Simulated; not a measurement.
# Run report: La2S3, single-point calculation

System: La2S3 (P6/mmm, 5 atoms in the cell).
Method: DFT, revPBE, plane waves, PAW, Ueff = 1 eV on La f, no spin polarisation.

The structure was made by a generator, so it may or may not be a known phase. Figures and captions count atoms from 1; the log counts them from 0 in places.

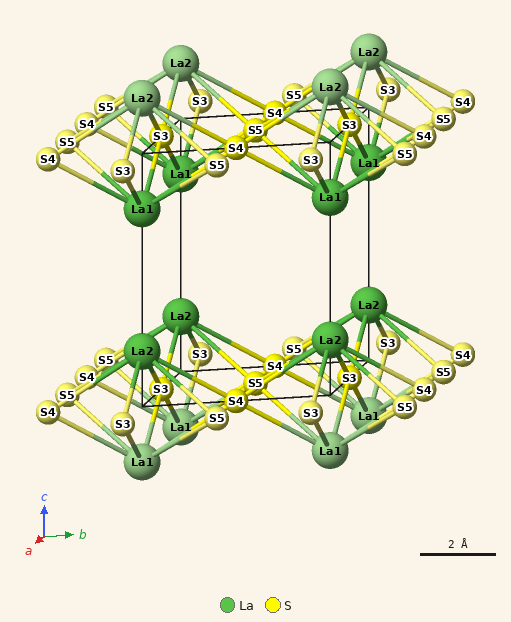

The structure (ball-and-stick view of the cell of the calculation, seen slightly off an axis; neighbours outside the cell are drawn fainter; atoms are numbered from 1 in the order of the input). An atom can appear more than once, as a periodic image.

Input
```yaml
crystal:
  lattice:
    - [5.2975548238, 0.0, 0.0]
    - [-2.6487774119, 4.5878170553, 0.0]
    - [0.0, 0.0, 6.8626817308]
  atoms:
    - { symbol: La, position: [0.0, 0.0, 0.7815799703] }
    - { symbol: La, position: [0.0, 0.0, 0.2184200297] }
    - { symbol: S, position: [0.5, 0.0, 0.0] }
    - { symbol: S, position: [0.0, 0.5, 0.0] }
    - { symbol: S, position: [0.5, 0.5, 0.0] }
kpoints:
  mp_grid: { grid: [12, 12, 6] }
hamiltonian:
  xc: revpbe
  hubbard: { sites: [{ species: La, l: f, u_eff: 1.0 }], double_counting: fll }
scf:
  occupations: { method: gaussian, width: 0.1 }
output:
  forces: true
  eigenvalues: true
  stress: true
```

Run on 1 thread of Arm Neoverse N1, 54 GiB of memory available, shared host.

Launch command:
```bash
dft run input.yaml --threads 1 --pin off --max-ram 2560MiB --backend cpu --events-out ev --progress --plain --runs-dir out
```

Log
```
La: projections on atomic orbitals take those of the free atom [Kr 4d10] 4f0 5s2 5p6 5d1 6s2, of charge +0.00 (hamiltonian.pseudopotentials.projection_atoms); the dataset's partial waves leave at most 1.9e-5 of an orbital's norm unspanned inside its sphere
S: projections on atomic orbitals take those of the free atom [Ne] 3s2 3p4, of charge +0.00 (hamiltonian.pseudopotentials.projection_atoms); the dataset's partial waves leave at most 1.6e-7 of an orbital's norm unspanned inside its sphere
Engine: dft, aarch64-unknown-linux-gnu
Pseudopotentials: kind: paw
Pseudopotential: La, paw, valence charge 11, recommended cutoff 420 eV (normal), La.paw
Pseudopotential: S, paw, valence charge 6, recommended cutoff 420 eV (normal), S.paw
Functional definition: revPBE
  parameter kappa = 1.245
  parameter beta = 0.06672455060314922
  exchange = pbe_x(kappa = kappa, mu = beta*pi^2/3)
  correlation = pbe_c(beta = beta)
Crystal: 5 atoms, lattice volume = 166.792 Å³
Basis set: ecut = 420 eV, 3221 PW (Γ), exchange–correlation on 72×72×96 points (8 copies of the dense FFT grid, shifted against one another)
Bands: 25, of which v1, the nominal top of the filled ones, is band 20 counted from 1 (19 counted from 0)
Symmetry: 24 space group operations
Space group: P6/mmm (ITA 191), of the structure as read, at distance tolerance 5.5e-5 Å
k-points: 76 of 864
Non-local potential: La, projectors of the file, l = 0: 3, l = 1: 2, l = 2: 2, l = 3: 3
Non-local potential: S, projectors of the file, l = 0: 2, l = 1: 2, l = 2: 2
PAW form: soft (Blöchl's): semilocal exchange-correlation on the pseudo side does not see the compensation charge
PAW frozen core: La, regenerated for the run's functional, and the local potential with it (the file was generated under x = pbe(κ = 0.804, μ = 0.2195149727645171), c = pbe(β = 0.06672455060314922))
PAW frozen core: S, regenerated for the run's functional, and the local potential with it (the file was generated under x = pbe(κ = 0.804, μ = 0.2195149727645171), c = pbe(β = 0.06672455060314922))
PAW one-centre angular grid: La, 590 points (default); XC on 64 Gauss nodes
PAW one-centre angular grid: S, 110 points (default); XC on 64 Gauss nodes
Initial density: superposition of atomic densities (chi_scale 0.1, normalization cell, long waves of neutral atoms under a Hubbard term (reshape's long-wave potential 0.09 eV rms, cloud 3.12 Å wide))
Initial wavefunctions: pseudopotential atomic-orbital guess
Functional: x = revpbe(κ = 1.245, μ = 0.2195149727645171), c = pbe(β = 0.06672455060314922)
SCF iter   1: F=—  HF=-15235.518813 eV  |F-HF|=—  |Δ(HF+E_count)|=         —  Δρ=9.07e-2  dr2=4.02e1  ethr=3.10e-3  ⟨swp⟩=5.9  Hψ=8798  notcnv=0
preconditioner: auto → LDOS  [metal: Δε(μ)=0.004 eV  Ē_g=4.961 eV  σ=0.100 eV  W_gap=0.02  n_scr=22 (ndim 8)  ℏωp=14.1 eV  f_vac=0.015  D(μ)=4.87/eV (n_scr^D=34)  β→1.0]
SCF iter   2: F=—  HF=-15232.584411 eV  |F-HF|=—  |Δ(HF+E_count)|=    2.93e0  Δρ=6.33e-2  dr2=4.88e0  ethr=3.10e-3  ⟨swp⟩=12.7  Hψ=15304  notcnv=0  defer=20
SCF iter   3: F=—  HF=-15230.486398 eV  |F-HF|=—  |Δ(HF+E_count)|=    2.10e0  Δρ=2.09e-2  dr2=6.12e-1  ethr=3.10e-3  ⟨swp⟩=6.2  Hψ=5483  notcnv=0  defer=42
SCF iter   4: F=—  HF=-15230.232923 eV  |F-HF|=—  |Δ(HF+E_count)|=   2.53e-1  Δρ=4.76e-3  dr2=7.20e-2  ethr=1.53e-3  ⟨swp⟩=9.1  Hψ=6634  notcnv=0  defer=65
SCF iter   5: F=—  HF=-15230.224793 eV  |F-HF|=—  |Δ(HF+E_count)|=   8.13e-3  Δρ=2.65e-3  dr2=1.95e-2  ethr=1.80e-4  ⟨swp⟩=6.3  Hψ=4761  notcnv=0  defer=63
SCF iter   6: F=—  HF=-15230.222827 eV  |F-HF|=—  |Δ(HF+E_count)|=   1.97e-3  Δρ=1.08e-3  dr2=4.06e-3  ethr=4.86e-5  ⟨swp⟩=4.8  Hψ=4283  notcnv=0  defer=38
SCF iter   7: F=—  HF=-15230.222661 eV  |F-HF|=—  |Δ(HF+E_count)|=   1.67e-4  Δρ=5.85e-4  dr2=9.03e-4  ethr=1.02e-5  ⟨swp⟩=2.1  Hψ=2239  notcnv=0  defer=31
SCF iter   8: F=—  HF=-15230.222631 eV  |F-HF|=—  |Δ(HF+E_count)|=   2.94e-5  Δρ=2.31e-4  dr2=1.20e-4  ethr=2.26e-6  ⟨swp⟩=2.4  Hψ=3119  notcnv=0  defer=29
SCF iter   9: F=—  HF=-15230.222662 eV  |F-HF|=—  |Δ(HF+E_count)|=   3.09e-5  Δρ=1.00e-4  dr2=2.12e-5  ethr=3.00e-7  ⟨swp⟩=2.2  Hψ=3267  notcnv=0  defer=29
SCF iter  10: F=—  HF=-15230.222661 eV  |F-HF|=—  |Δ(HF+E_count)|=   1.22e-6  Δρ=4.04e-5  dr2=1.72e-6  ethr=5.29e-8  ⟨swp⟩=2.2  Hψ=3350  notcnv=0  defer=28
SCF iter  11: F=—  HF=-15230.222662 eV  |F-HF|=—  |Δ(HF+E_count)|=   8.44e-7  Δρ=1.61e-5  dr2=4.13e-7  ethr=4.29e-9  ⟨swp⟩=2.1  Hψ=3266  notcnv=0  defer=28
SCF iter  12: F=-15230.222662 eV  HF=-15230.222662 eV  |F-HF|=9.12e-9  |Δ(HF+E_count)|=   1.60e-7  Δρ=4.45e-6  dr2=2.48e-8  ethr=2.50e-10  ⟨swp⟩=21.5  Hψ=15383  notcnv=0
the search or the solves at the SCF's close seem to have found levels that the self-consistency loop had missed (the run counts 1). By its estimate they hold under 1e-12 electrons; where the run keeps them, the occupations were computed again with them
SCF 1 converged in 12 iterations: F = -15230.222662 eV  dr2 = 2.48e-8
  greatest PAW one-centre occupation: 0.971 electrons in one spin orbital (limit 2), on the La atom at site 1 (counted from 0), in its partial waves of l = 0
```

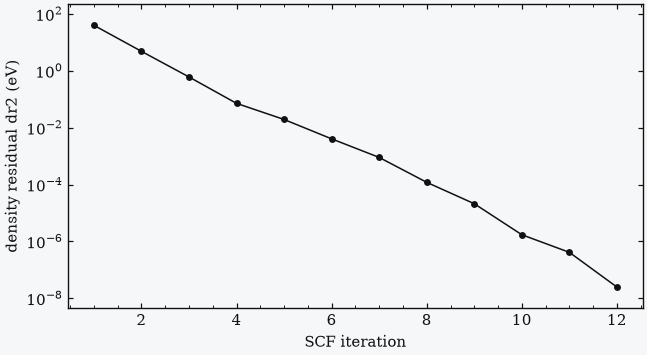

Convergence of the self-consistent field: density residual dr2 against the SCF iteration. The residual falls at every step.

```
SCF converged after 12 iterations
Free energy (F): -15230.222662 eV
Harris-Foulkes:  -15230.222662 eV  (|F-HF|=9.12e-9)
Internal energy: -15230.200281 eV  (E = F + TS)
E sigma→0 (E₀):  -15230.211471 eV
Entropy (-TS):   -0.022382 eV (-4.476 meV/atom)
Fermi energy:    7.190532 eV
--- Per-component energies (eV) ---
  E_band       = -193.167134
  E_kinetic    = 704.354213
  E_local      = -2053.486159  (includes V_loc(G=0)·N_el)
  E_nonlocal   = 276.245424
  E_hartree    = 788.377756
  E_xc         = -570.333483
  E_vxc        = -556.681615  (∫ρ·V_xc dr)
  E_hubbard    = 0.200657  (on-site DFT+U / exact-exchange correction)
  E_vhub       = 0.197070  (the Hubbard potential's part of the band-sum identity)
  E_paw        = -12654.171274  (= ΣΔE_a)
  E_vpaw       = -140.553904  (= ΣTr[D̂ρ^β])
  E_aug_tail   = 0.000004  (compensation charges beyond the density's cutoff)
  E_ewald      = -1721.225232
  E_core_change = -0.162186  (= ΣΔE_core)
  E_smearing   = -0.022382  (= −TS)
  E_closure    = 0.000000  (closes the sum)
  Σ components = -15230.222662   (vs F -15230.222662, Δ=0.00e0)
--- Forces (eV/Å), atoms counted from 1 ---
  atom   1  La     0.00000000     0.00000000    -0.25281732
  atom   2  La     0.00000000     0.00000000     0.25281732
  atom   3  S     -0.00000000     0.00000000     0.00000000
  atom   4  S     -0.00000000     0.00000000     0.00000000
  atom   5  S     -0.00000000    -0.00000000     0.00000000
  max |Σ_I F_I| component: 2.63e-30 eV/Å
--- Stress (GPa, compression-positive) ---
        1.217923       0.000000       0.000000
       -0.000000       1.217923       0.000000
        0.000000       0.000000       1.116612
  P = ⅓ Tr σ = 1.1842 GPa (11.842 kbar)
--- Band table (eV; the first three rows and the last of 76) ---
  k-point 0: bands = ["-26.4524", "-26.1218", "-11.3032", "-10.2506", "-10.2506", "-9.8491", "-9.8491", "-8.9893", "-7.9709", "-4.8532", "-4.8532", "-0.2593", "1.3528", "1.3528", "1.8851", "4.4006", "4.4006", "5.8614", "7.0095", "7.2800", "8.5020", "8.5020", "8.6735", "8.7019", "8.7019"]
  k-point 1: bands = ["-26.4473", "-26.1274", "-11.2574", "-10.2444", "-10.2444", "-9.8564", "-9.8564", "-9.0657", "-7.9616", "-4.8531", "-4.8531", "-0.2591", "1.3623", "1.3623", "1.8615", "4.3908", "4.3908", "6.1205", "7.1617", "7.2803", "8.5027", "8.5027", "8.6474", "8.6474", "8.6609"]
  k-point 2: bands = ["-26.4367", "-26.1391", "-11.1568", "-10.2312", "-10.2312", "-9.8716", "-9.8716", "-9.2242", "-7.9457", "-4.8529", "-4.8529", "-0.2587", "1.3812", "1.3812", "1.8169", "4.3716", "4.3716", "6.7731", "7.2809", "7.5395", "8.4936", "8.4936", "8.5720", "8.5720", "8.6113"]
  k-point 75: bands = ["-26.4277", "-26.1436", "-10.9516", "-10.4620", "-10.4620", "-9.9190", "-9.9190", "-9.3007", "-6.6083", "-6.6083", "-4.8677", "2.1072", "2.1072", "2.9053", "3.3419", "3.3419", "4.5971", "5.3742", "5.3742", "6.9761", "7.7068", "7.7068", "7.9693", "7.9693", "8.1291"]
Occupation matrices written to [file]
```

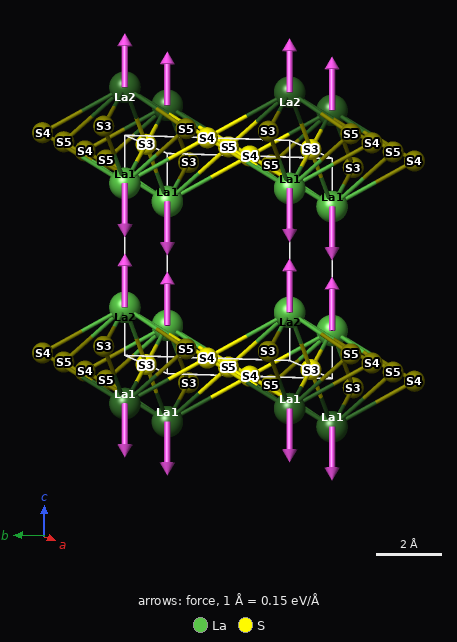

Forces on the atoms as pink arrows (ball-and-stick view of the cell of the calculation, seen at an oblique angle; neighbours outside the cell are drawn fainter; atoms are numbered from 1 in the order of the input). The largest act on La1, La2 (0.25 eV/Å). The geometry is not a stationary point of this energy.

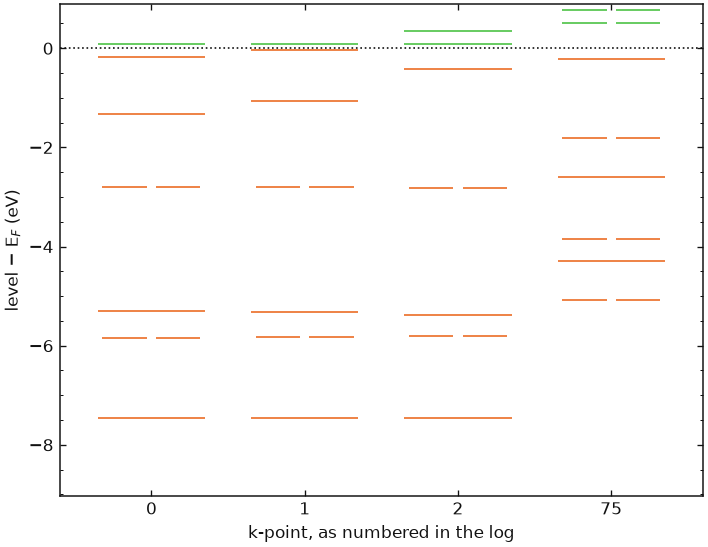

Kohn–Sham levels near the Fermi level (dotted) at the few k-points that the log prints; levels within 0.02 eV of each other stand side by side. The system is metallic on the full mesh.

Summary

| quantity | value |
| --- | --- |
| outcome | converged |
| space group (tolerance 0.01 Å) | P6/mmm (191) |
| electrons treated | 40 |
| free energy | −15230.2227 eV |
| Fermi energy | 7.191 eV |
| gap on the k-point mesh | none (metallic) |
| pressure | 1.18 GPa |
| largest force (length of the vector) | 0.253 eV/Å |
| wall time | 1.9 min |
| peak memory | 0.88 GiB |

Settings chosen away from the usual ones: hamiltonian.hubbard set to {"sites": [{"species": "La", "l": "f", "u_eff": 1.0}], "double_counting": "fll"}; hamiltonian.xc set to revpbe (from pbe); basis.ecutwfc removed.
